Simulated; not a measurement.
# Layer-resolved density of states of Al(531)

The density of states of Al(531), projected onto the atoms of each layer (PBE, 12 × 12 k-points in the plane). Symbols along the top name the layers, the dashed line is the Fermi level. The brightest or darkest 1 % of values share one colour.

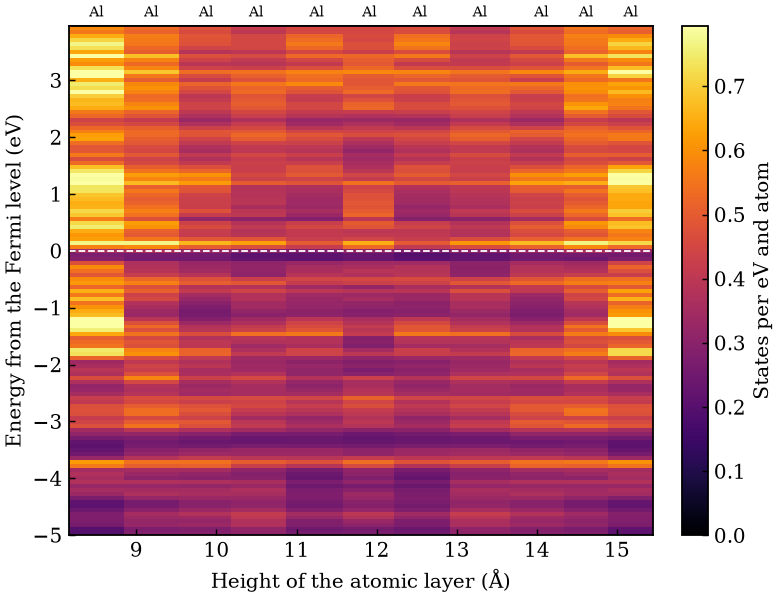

Within 1 eV of the Fermi level the lowest layer holds 0.59 states per eV and atom, the topmost 0.55 and the middle one 0.41. Near the lower face the layers keep the bulk's spacing, near the upper one they are relaxed.

Values given without a source come from calculations.

Cost of the run (SCF and DOS, PBE, Al, 11 atoms, k-mesh 12×12×1, cutoff 420 eV): 1.7 min of wall time on 2 threads of Arm Neoverse V2, shared host.
